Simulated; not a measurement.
**CH$_{6}$O$_{3}$Sn: molecular dynamics (part 1 of 5)**

System: CH$_{6}$O$_{3}$Sn.
Method: RKS PBE/def2-SVP.

It belongs to a series of runs on one base structure; here: dynamics from the last frame of an earlier run.

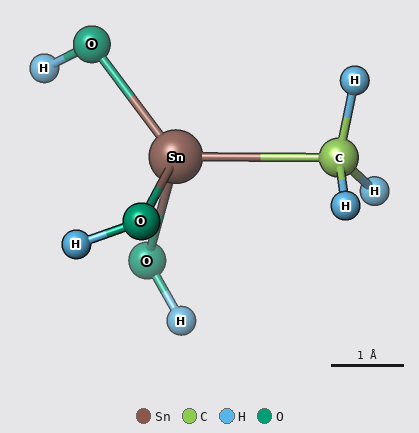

The structure as given in the input (ball-and-stick view, seen at a tilt). Sticks mark near contacts. Bond lengths as drawn: C–H 1.12 to 1.17 Å, C–Sn 2.29 Å, H–O 0.97 to 0.99 Å and O–Sn 1.99 to 2.12 Å.

## Input
```yaml
crystal:
  periodic: [false, false, false]
  atoms:
    - { symbol: Sn, position_ang: [-0.230679, -0.200887, 0.356308] }
    - { symbol: C, position_ang: [-0.312133, -0.03542, 2.641922] }
    - { symbol: H, position_ang: [-1.3097, 0.4443, 2.792504] }
    - { symbol: H, position_ang: [-0.279897, -1.115107, 3.088702] }
    - { symbol: H, position_ang: [0.512396, 0.717771, 2.874751] }
    - { symbol: O, position_ang: [1.280101, 0.267518, -0.844327] }
    - { symbol: H, position_ang: [1.25553, -0.428316, -1.540136] }
    - { symbol: O, position_ang: [-1.883444, 1.041074, -0.009657] }
    - { symbol: H, position_ang: [-2.126202, 0.797136, -0.921757] }
    - { symbol: O, position_ang: [-0.853979, -2.165444, -0.118503] }
    - { symbol: H, position_ang: [-1.681941, -2.383319, 0.373575] }
basis:
  gaussian: { orbitals: def2-SVP }
hamiltonian:
  xc: pbe
md:
  timestep: 0.5
  n_steps: 250
  ensemble: nvt_langevin
  temperature: 400.0
  initial_velocities: maxwell_boltzmann
  seed: 516046
  friction: 0.01
```

Launched with:
```bash
dft run input.yaml --threads 4 --pin off --max-ram 5120MiB --backend cpu --events-out ev --progress --plain --runs-dir out
```

## Log
```
Engine: dft, aarch64-unknown-linux-gnu
Functional definition: PBE
  parameter kappa = 0.804
  parameter beta = 0.06672455060314922
  exchange = pbe_x(kappa = kappa, mu = beta*pi^2/3)
  correlation = pbe_c(beta = beta)
1226 factors; their error is unknown
mean field evaluation 1: about -13072.3274 eV, gradient 1.0e2 eV
mean field evaluation 2: about -12976.6114 eV, gradient 2.2e2 eV
mean field evaluation 4: about -13092.2030 eV, gradient 2.8e1 eV
mean field evaluation 8: about -13094.0523 eV, gradient 3.6e-1 eV
mean field evaluation 16: about -13094.0224 eV, gradient 1.3e-3 eV
mean field -13094.02244085 eV, -481.1964492539 hartree, gradient 3.3e-5 eV, S^2 0.000000; 0 other end points of the search recorded, 0 dependent functions left out
the calculation of the forces begins
reference -13094.02248308 eV, -481.1964508061 hartree; 29, 29 occupied and 83, 83 virtual orbitals, 1226 factors
md step     0: t =     0.00 fs  T =   363.6 K  F+E_penalty+E_count = -13094.02244085 eV  E_kin = 0.517040 eV  (29 SCF iters)
these checks for a lower state are left out or cut short: starts, cluster_reference, orbital_swaps, neighbouring_geometries, increment
1226 factors; their error is unknown
mean field -13094.01297220 eV, -481.1961012876 hartree, gradient 1.9e-5 eV, S^2 0.000000; 0 other end points of the search recorded, 0 dependent functions left out
the calculation of the forces begins
reference -13094.01301447 eV, -481.1961028411 hartree; 29, 29 occupied and 83, 83 virtual orbitals, 1226 factors
md step     1: t =     0.50 fs  T =   364.9 K  F+E_penalty+E_count = -13094.01297220 eV  E_kin = 0.518780 eV  (31 SCF iters)
[... from here on the SCF iterations and repeated set-up lines of each step are left out, up to the last step ...]
md step     2: t =     1.00 fs  T =   335.1 K  F+E_penalty+E_count = -13094.00016906 eV  E_kin = 0.476402 eV  (31 SCF iters)
md step     3: t =     1.50 fs  T =   322.7 K  F+E_penalty+E_count = -13093.98954036 eV  E_kin = 0.458836 eV  (31 SCF iters)
md step     4: t =     2.00 fs  T =   341.1 K  F+E_penalty+E_count = -13093.98272896 eV  E_kin = 0.485011 eV  (31 SCF iters)
md step     5: t =     2.50 fs  T =   328.9 K  F+E_penalty+E_count = -13093.98258916 eV  E_kin = 0.467623 eV  (31 SCF iters)
md step     6: t =     3.00 fs  T =   327.3 K  F+E_penalty+E_count = -13093.99494095 eV  E_kin = 0.465383 eV  (31 SCF iters)
md step     7: t =     3.50 fs  T =   369.9 K  F+E_penalty+E_count = -13094.01755550 eV  E_kin = 0.526017 eV  (30 SCF iters)
md step     8: t =     4.00 fs  T =   390.8 K  F+E_penalty+E_count = -13094.03570634 eV  E_kin = 0.555703 eV  (31 SCF iters)
md step     9: t =     4.50 fs  T =   438.6 K  F+E_penalty+E_count = -13094.03517547 eV  E_kin = 0.623625 eV  (31 SCF iters)
md step    10: t =     5.00 fs  T =   429.0 K  F+E_penalty+E_count = -13094.00838213 eV  E_kin = 0.609942 eV  (31 SCF iters)
md step    11: t =     5.50 fs  T =   406.5 K  F+E_penalty+E_count = -13093.95888252 eV  E_kin = 0.578024 eV  (31 SCF iters)
md step    12: t =     6.00 fs  T =   386.1 K  F+E_penalty+E_count = -13093.90137347 eV  E_kin = 0.548970 eV  (31 SCF iters)
md step    13: t =     6.50 fs  T =   364.2 K  F+E_penalty+E_count = -13093.85971248 eV  E_kin = 0.517882 eV  (30 SCF iters)
md step    14: t =     7.00 fs  T =   354.6 K  F+E_penalty+E_count = -13093.85713356 eV  E_kin = 0.504209 eV  (30 SCF iters)
md step    15: t =     7.50 fs  T =   378.5 K  F+E_penalty+E_count = -13093.88871486 eV  E_kin = 0.538189 eV  (30 SCF iters)
md step    16: t =     8.00 fs  T =   406.5 K  F+E_penalty+E_count = -13093.93016017 eV  E_kin = 0.577964 eV  (31 SCF iters)
md step    17: t =     8.50 fs  T =   432.9 K  F+E_penalty+E_count = -13093.95975621 eV  E_kin = 0.615594 eV  (30 SCF iters)
md step    18: t =     9.00 fs  T =   439.8 K  F+E_penalty+E_count = -13093.96346954 eV  E_kin = 0.625303 eV  (30 SCF iters)
md step    19: t =     9.50 fs  T =   441.5 K  F+E_penalty+E_count = -13093.93857093 eV  E_kin = 0.627821 eV  (31 SCF iters)
md step    20: t =    10.00 fs  T =   428.4 K  F+E_penalty+E_count = -13093.89637359 eV  E_kin = 0.609143 eV  (31 SCF iters)
md step    21: t =    10.50 fs  T =   408.6 K  F+E_penalty+E_count = -13093.85143525 eV  E_kin = 0.580950 eV  (32 SCF iters)
md step    22: t =    11.00 fs  T =   390.3 K  F+E_penalty+E_count = -13093.81896144 eV  E_kin = 0.554897 eV  (31 SCF iters)
md step    23: t =    11.50 fs  T =   380.3 K  F+E_penalty+E_count = -13093.80661363 eV  E_kin = 0.540793 eV  (32 SCF iters)
md step    24: t =    12.00 fs  T =   400.9 K  F+E_penalty+E_count = -13093.81688019 eV  E_kin = 0.570000 eV  (32 SCF iters)
md step    25: t =    12.50 fs  T =   413.4 K  F+E_penalty+E_count = -13093.85128825 eV  E_kin = 0.587732 eV  (32 SCF iters)
md step    26: t =    13.00 fs  T =   437.5 K  F+E_penalty+E_count = -13093.90547407 eV  E_kin = 0.622035 eV  (32 SCF iters)
md step    27: t =    13.50 fs  T =   470.7 K  F+E_penalty+E_count = -13093.96127073 eV  E_kin = 0.669207 eV  (30 SCF iters)
md step    28: t =    14.00 fs  T =   505.2 K  F+E_penalty+E_count = -13093.99629850 eV  E_kin = 0.718333 eV  (30 SCF iters)
md step    29: t =    14.50 fs  T =   518.2 K  F+E_penalty+E_count = -13093.99638543 eV  E_kin = 0.736866 eV  (31 SCF iters)
md step    30: t =    15.00 fs  T =   488.4 K  F+E_penalty+E_count = -13093.96264130 eV  E_kin = 0.694369 eV  (30 SCF iters)
md step    31: t =    15.50 fs  T =   470.1 K  F+E_penalty+E_count = -13093.91350595 eV  E_kin = 0.668437 eV  (30 SCF iters)
md step    32: t =    16.00 fs  T =   425.4 K  F+E_penalty+E_count = -13093.87013114 eV  E_kin = 0.604871 eV  (31 SCF iters)
md step    33: t =    16.50 fs  T =   411.9 K  F+E_penalty+E_count = -13093.84571373 eV  E_kin = 0.585629 eV  (31 SCF iters)
md step    34: t =    17.00 fs  T =   401.7 K  F+E_penalty+E_count = -13093.83821036 eV  E_kin = 0.571189 eV  (30 SCF iters)
md step    35: t =    17.50 fs  T =   433.3 K  F+E_penalty+E_count = -13093.84163519 eV  E_kin = 0.616104 eV  (31 SCF iters)
md step    36: t =    18.00 fs  T =   419.1 K  F+E_penalty+E_count = -13093.84935579 eV  E_kin = 0.595862 eV  (31 SCF iters)
md step    37: t =    18.50 fs  T =   440.0 K  F+E_penalty+E_count = -13093.85466796 eV  E_kin = 0.625561 eV  (31 SCF iters)
md step    38: t =    19.00 fs  T =   432.1 K  F+E_penalty+E_count = -13093.84835387 eV  E_kin = 0.614368 eV  (29 SCF iters)
md step    39: t =    19.50 fs  T =   433.0 K  F+E_penalty+E_count = -13093.82810876 eV  E_kin = 0.615655 eV  (31 SCF iters)
md step    40: t =    20.00 fs  T =   399.8 K  F+E_penalty+E_count = -13093.80069846 eV  E_kin = 0.568482 eV  (30 SCF iters)
md step    41: t =    20.50 fs  T =   376.6 K  F+E_penalty+E_count = -13093.77981234 eV  E_kin = 0.535421 eV  (31 SCF iters)
md step    42: t =    21.00 fs  T =   373.7 K  F+E_penalty+E_count = -13093.77926005 eV  E_kin = 0.531337 eV  (31 SCF iters)
md step    43: t =    21.50 fs  T =   398.3 K  F+E_penalty+E_count = -13093.80346758 eV  E_kin = 0.566390 eV  (31 SCF iters)
md step    44: t =    22.00 fs  T =   438.4 K  F+E_penalty+E_count = -13093.84372718 eV  E_kin = 0.623300 eV  (31 SCF iters)
md step    45: t =    22.50 fs  T =   462.9 K  F+E_penalty+E_count = -13093.88657070 eV  E_kin = 0.658183 eV  (30 SCF iters)
md step    46: t =    23.00 fs  T =   492.2 K  F+E_penalty+E_count = -13093.91666824 eV  E_kin = 0.699848 eV  (30 SCF iters)
md step    47: t =    23.50 fs  T =   492.8 K  F+E_penalty+E_count = -13093.92093246 eV  E_kin = 0.700706 eV  (31 SCF iters)
md step    48: t =    24.00 fs  T =   502.1 K  F+E_penalty+E_count = -13093.90705368 eV  E_kin = 0.713918 eV  (31 SCF iters)
md step    49: t =    24.50 fs  T =   477.2 K  F+E_penalty+E_count = -13093.89416353 eV  E_kin = 0.678504 eV  (30 SCF iters)
md step    50: t =    25.00 fs  T =   487.6 K  F+E_penalty+E_count = -13093.90875487 eV  E_kin = 0.693342 eV  (30 SCF iters)
md step    51: t =    25.50 fs  T =   525.1 K  F+E_penalty+E_count = -13093.95784975 eV  E_kin = 0.746618 eV  (31 SCF iters)
md step    52: t =    26.00 fs  T =   565.7 K  F+E_penalty+E_count = -13094.01270189 eV  E_kin = 0.804341 eV  (30 SCF iters)
md step    53: t =    26.50 fs  T =   567.4 K  F+E_penalty+E_count = -13094.03743767 eV  E_kin = 0.806763 eV  (30 SCF iters)
md step    54: t =    27.00 fs  T =   563.8 K  F+E_penalty+E_count = -13094.01370825 eV  E_kin = 0.801675 eV  (30 SCF iters)
md step    55: t =    27.50 fs  T =   516.0 K  F+E_penalty+E_count = -13093.94845905 eV  E_kin = 0.733645 eV  (31 SCF iters)
md step    56: t =    28.00 fs  T =   458.9 K  F+E_penalty+E_count = -13093.87172746 eV  E_kin = 0.652508 eV  (31 SCF iters)
md step    57: t =    28.50 fs  T =   420.0 K  F+E_penalty+E_count = -13093.81820427 eV  E_kin = 0.597211 eV  (29 SCF iters)
md step    58: t =    29.00 fs  T =   412.3 K  F+E_penalty+E_count = -13093.80302011 eV  E_kin = 0.586247 eV  (30 SCF iters)
md step    59: t =    29.50 fs  T =   415.0 K  F+E_penalty+E_count = -13093.81429903 eV  E_kin = 0.590107 eV  (30 SCF iters)
md step    60: t =    30.00 fs  T =   420.1 K  F+E_penalty+E_count = -13093.83757785 eV  E_kin = 0.597376 eV  (30 SCF iters)
md step    61: t =    30.50 fs  T =   429.8 K  F+E_penalty+E_count = -13093.85411663 eV  E_kin = 0.611178 eV  (30 SCF iters)
md step    62: t =    31.00 fs  T =   436.4 K  F+E_penalty+E_count = -13093.85467816 eV  E_kin = 0.620528 eV  (30 SCF iters)
md step    63: t =    31.50 fs  T =   420.0 K  F+E_penalty+E_count = -13093.83756036 eV  E_kin = 0.597111 eV  (30 SCF iters)
md step    64: t =    32.00 fs  T =   381.0 K  F+E_penalty+E_count = -13093.80411853 eV  E_kin = 0.541751 eV  (31 SCF iters)
md step    65: t =    32.50 fs  T =   354.3 K  F+E_penalty+E_count = -13093.75657016 eV  E_kin = 0.503829 eV  (30 SCF iters)
md step    66: t =    33.00 fs  T =   339.5 K  F+E_penalty+E_count = -13093.70006404 eV  E_kin = 0.482654 eV  (32 SCF iters)
md step    67: t =    33.50 fs  T =   301.6 K  F+E_penalty+E_count = -13093.64920769 eV  E_kin = 0.428889 eV  (31 SCF iters)
md step    68: t =    34.00 fs  T =   284.7 K  F+E_penalty+E_count = -13093.63754097 eV  E_kin = 0.404812 eV  (30 SCF iters)
md step    69: t =    34.50 fs  T =   312.2 K  F+E_penalty+E_count = -13093.68777902 eV  E_kin = 0.443836 eV  (31 SCF iters)
md step    70: t =    35.00 fs  T =   374.9 K  F+E_penalty+E_count = -13093.78089083 eV  E_kin = 0.533089 eV  (30 SCF iters)
md step    71: t =    35.50 fs  T =   453.4 K  F+E_penalty+E_count = -13093.88112738 eV  E_kin = 0.644652 eV  (30 SCF iters)
md step    72: t =    36.00 fs  T =   513.1 K  F+E_penalty+E_count = -13093.96054851 eV  E_kin = 0.729526 eV  (31 SCF iters)
md step    73: t =    36.50 fs  T =   525.1 K  F+E_penalty+E_count = -13093.99545939 eV  E_kin = 0.746671 eV  (30 SCF iters)
md step    74: t =    37.00 fs  T =   501.0 K  F+E_penalty+E_count = -13093.97766938 eV  E_kin = 0.712318 eV  (30 SCF iters)
md step    75: t =    37.50 fs  T =   452.5 K  F+E_penalty+E_count = -13093.92218672 eV  E_kin = 0.643384 eV  (31 SCF iters)
md step    76: t =    38.00 fs  T =   405.1 K  F+E_penalty+E_count = -13093.85375054 eV  E_kin = 0.576047 eV  (30 SCF iters)
md step    77: t =    38.50 fs  T =   386.8 K  F+E_penalty+E_count = -13093.80081574 eV  E_kin = 0.549918 eV  (29 SCF iters)
md step    78: t =    39.00 fs  T =   367.9 K  F+E_penalty+E_count = -13093.79403079 eV  E_kin = 0.523077 eV  (31 SCF iters)
md step    79: t =    39.50 fs  T =   400.8 K  F+E_penalty+E_count = -13093.84268033 eV  E_kin = 0.569811 eV  (31 SCF iters)
md step    80: t =    40.00 fs  T =   473.7 K  F+E_penalty+E_count = -13093.92433052 eV  E_kin = 0.673590 eV  (30 SCF iters)
md step    81: t =    40.50 fs  T =   508.0 K  F+E_penalty+E_count = -13093.99814050 eV  E_kin = 0.722298 eV  (30 SCF iters)
md step    82: t =    41.00 fs  T =   530.3 K  F+E_penalty+E_count = -13094.03103670 eV  E_kin = 0.754070 eV  (30 SCF iters)
md step    83: t =    41.50 fs  T =   522.5 K  F+E_penalty+E_count = -13094.00913752 eV  E_kin = 0.742866 eV  (30 SCF iters)
md step    84: t =    42.00 fs  T =   475.3 K  F+E_penalty+E_count = -13093.93836538 eV  E_kin = 0.675772 eV  (31 SCF iters)
md step    85: t =    42.50 fs  T =   438.1 K  F+E_penalty+E_count = -13093.83776258 eV  E_kin = 0.622900 eV  (30 SCF iters)
md step    86: t =    43.00 fs  T =   344.7 K  F+E_penalty+E_count = -13093.74272193 eV  E_kin = 0.490087 eV  (31 SCF iters)
md step    87: t =    43.50 fs  T =   284.1 K  F+E_penalty+E_count = -13093.69470464 eV  E_kin = 0.403897 eV  (31 SCF iters)
md step    88: t =    44.00 fs  T =   302.4 K  F+E_penalty+E_count = -13093.70474585 eV  E_kin = 0.429972 eV  (31 SCF iters)
md step    89: t =    44.50 fs  T =   346.8 K  F+E_penalty+E_count = -13093.75686586 eV  E_kin = 0.493083 eV  (30 SCF iters)
md step    90: t =    45.00 fs  T =   404.4 K  F+E_penalty+E_count = -13093.81994658 eV  E_kin = 0.575011 eV  (30 SCF iters)
md step    91: t =    45.50 fs  T =   421.5 K  F+E_penalty+E_count = -13093.86105731 eV  E_kin = 0.599368 eV  (30 SCF iters)
md step    92: t =    46.00 fs  T =   417.7 K  F+E_penalty+E_count = -13093.86767840 eV  E_kin = 0.593912 eV  (30 SCF iters)
md step    93: t =    46.50 fs  T =   370.6 K  F+E_penalty+E_count = -13093.84940538 eV  E_kin = 0.526898 eV  (30 SCF iters)
md step    94: t =    47.00 fs  T =   353.8 K  F+E_penalty+E_count = -13093.82332736 eV  E_kin = 0.502989 eV  (31 SCF iters)
md step    95: t =    47.50 fs  T =   326.5 K  F+E_penalty+E_count = -13093.80115656 eV  E_kin = 0.464208 eV  (31 SCF iters)
md step    96: t =    48.00 fs  T =   316.2 K  F+E_penalty+E_count = -13093.79474092 eV  E_kin = 0.449581 eV  (30 SCF iters)
md step    97: t =    48.50 fs  T =   308.4 K  F+E_penalty+E_count = -13093.80194221 eV  E_kin = 0.438473 eV  (30 SCF iters)
md step    98: t =    49.00 fs  T =   323.0 K  F+E_penalty+E_count = -13093.82080699 eV  E_kin = 0.459264 eV  (31 SCF iters)
md step    99: t =    49.50 fs  T =   343.4 K  F+E_penalty+E_count = -13093.85187696 eV  E_kin = 0.488308 eV  (29 SCF iters)
md step   100: t =    50.00 fs  T =   362.3 K  F+E_penalty+E_count = -13093.88766509 eV  E_kin = 0.515167 eV  (29 SCF iters)
md step   101: t =    50.50 fs  T =   389.6 K  F+E_penalty+E_count = -13093.92223784 eV  E_kin = 0.553951 eV  (30 SCF iters)
md step   102: t =    51.00 fs  T =   392.6 K  F+E_penalty+E_count = -13093.94657235 eV  E_kin = 0.558237 eV  (30 SCF iters)
md step   103: t =    51.50 fs  T =   384.7 K  F+E_penalty+E_count = -13093.94859913 eV  E_kin = 0.546997 eV  (30 SCF iters)
md step   104: t =    52.00 fs  T =   360.9 K  F+E_penalty+E_count = -13093.93197234 eV  E_kin = 0.513095 eV  (30 SCF iters)
md step   105: t =    52.50 fs  T =   349.1 K  F+E_penalty+E_count = -13093.92015781 eV  E_kin = 0.496404 eV  (30 SCF iters)
md step   106: t =    53.00 fs  T =   347.6 K  F+E_penalty+E_count = -13093.93257968 eV  E_kin = 0.494239 eV  (31 SCF iters)
md step   107: t =    53.50 fs  T =   368.6 K  F+E_penalty+E_count = -13093.95977573 eV  E_kin = 0.524105 eV  (31 SCF iters)
md step   108: t =    54.00 fs  T =   388.4 K  F+E_penalty+E_count = -13093.97995785 eV  E_kin = 0.552183 eV  (31 SCF iters)
md step   109: t =    54.50 fs  T =   378.0 K  F+E_penalty+E_count = -13093.97820718 eV  E_kin = 0.537420 eV  (29 SCF iters)
md step   110: t =    55.00 fs  T =   346.6 K  F+E_penalty+E_count = -13093.95593777 eV  E_kin = 0.492818 eV  (31 SCF iters)
md step   111: t =    55.50 fs  T =   317.7 K  F+E_penalty+E_count = -13093.92733920 eV  E_kin = 0.451715 eV  (30 SCF iters)
md step   112: t =    56.00 fs  T =   294.4 K  F+E_penalty+E_count = -13093.90564331 eV  E_kin = 0.418535 eV  (30 SCF iters)
md step   113: t =    56.50 fs  T =   292.0 K  F+E_penalty+E_count = -13093.90397902 eV  E_kin = 0.415149 eV  (30 SCF iters)
md step   114: t =    57.00 fs  T =   313.5 K  F+E_penalty+E_count = -13093.93768826 eV  E_kin = 0.445732 eV  (31 SCF iters)
md step   115: t =    57.50 fs  T =   382.4 K  F+E_penalty+E_count = -13094.00381317 eV  E_kin = 0.543761 eV  (30 SCF iters)
md step   116: t =    58.00 fs  T =   426.6 K  F+E_penalty+E_count = -13094.08263813 eV  E_kin = 0.606551 eV  (30 SCF iters)
md step   117: t =    58.50 fs  T =   463.5 K  F+E_penalty+E_count = -13094.14994926 eV  E_kin = 0.658969 eV  (30 SCF iters)
md step   118: t =    59.00 fs  T =   468.0 K  F+E_penalty+E_count = -13094.18462426 eV  E_kin = 0.665384 eV  (30 SCF iters)
md step   119: t =    59.50 fs  T =   475.9 K  F+E_penalty+E_count = -13094.17652207 eV  E_kin = 0.676639 eV  (31 SCF iters)
md step   120: t =    60.00 fs  T =   462.4 K  F+E_penalty+E_count = -13094.12640057 eV  E_kin = 0.657533 eV  (30 SCF iters)
md step   121: t =    60.50 fs  T =   428.7 K  F+E_penalty+E_count = -13094.06219481 eV  E_kin = 0.609487 eV  (31 SCF iters)
md step   122: t =    61.00 fs  T =   383.8 K  F+E_penalty+E_count = -13094.02309511 eV  E_kin = 0.545716 eV  (30 SCF iters)
md step   123: t =    61.50 fs  T =   382.6 K  F+E_penalty+E_count = -13094.03428934 eV  E_kin = 0.543984 eV  (31 SCF iters)
md step   124: t =    62.00 fs  T =   409.7 K  F+E_penalty+E_count = -13094.08923692 eV  E_kin = 0.582530 eV  (30 SCF iters)
md step   125: t =    62.50 fs  T =   456.2 K  F+E_penalty+E_count = -13094.15602974 eV  E_kin = 0.648670 eV  (30 SCF iters)
md step   126: t =    63.00 fs  T =   501.2 K  F+E_penalty+E_count = -13094.20006176 eV  E_kin = 0.712592 eV  (31 SCF iters)
md step   127: t =    63.50 fs  T =   502.4 K  F+E_penalty+E_count = -13094.19671751 eV  E_kin = 0.714336 eV  (30 SCF iters)
md step   128: t =    64.00 fs  T =   460.1 K  F+E_penalty+E_count = -13094.14654921 eV  E_kin = 0.654263 eV  (32 SCF iters)
md step   129: t =    64.50 fs  T =   393.6 K  F+E_penalty+E_count = -13094.07368091 eV  E_kin = 0.559641 eV  (31 SCF iters)
md step   130: t =    65.00 fs  T =   350.2 K  F+E_penalty+E_count = -13094.00062037 eV  E_kin = 0.497897 eV  (32 SCF iters)
md step   131: t =    65.50 fs  T =   310.9 K  F+E_penalty+E_count = -13093.94489839 eV  E_kin = 0.442063 eV  (32 SCF iters)
md step   132: t =    66.00 fs  T =   280.7 K  F+E_penalty+E_count = -13093.92270313 eV  E_kin = 0.399173 eV  (31 SCF iters)
md step   133: t =    66.50 fs  T =   276.2 K  F+E_penalty+E_count = -13093.93715224 eV  E_kin = 0.392675 eV  (31 SCF iters)
md step   134: t =    67.00 fs  T =   307.0 K  F+E_penalty+E_count = -13093.97660367 eV  E_kin = 0.436532 eV  (31 SCF iters)
md step   135: t =    67.50 fs  T =   337.7 K  F+E_penalty+E_count = -13094.02406915 eV  E_kin = 0.480198 eV  (31 SCF iters)
md step   136: t =    68.00 fs  T =   384.2 K  F+E_penalty+E_count = -13094.06764399 eV  E_kin = 0.546237 eV  (32 SCF iters)
md step   137: t =    68.50 fs  T =   407.9 K  F+E_penalty+E_count = -13094.09573935 eV  E_kin = 0.579930 eV  (30 SCF iters)
md step   138: t =    69.00 fs  T =   421.9 K  F+E_penalty+E_count = -13094.10377925 eV  E_kin = 0.599923 eV  (32 SCF iters)
md step   139: t =    69.50 fs  T =   411.8 K  F+E_penalty+E_count = -13094.10452137 eV  E_kin = 0.585535 eV  (31 SCF iters)
md step   140: t =    70.00 fs  T =   441.9 K  F+E_penalty+E_count = -13094.11025619 eV  E_kin = 0.628284 eV  (31 SCF iters)
```

Timing: the PBE/def2-SVP dynamics run behind this (11 atoms in its input) took 4.3 min of wall time on 4 threads of Arm Neoverse V2, with a peak memory of 0.15 GiB. The host was shared, so the time is rough. The program was a development build.
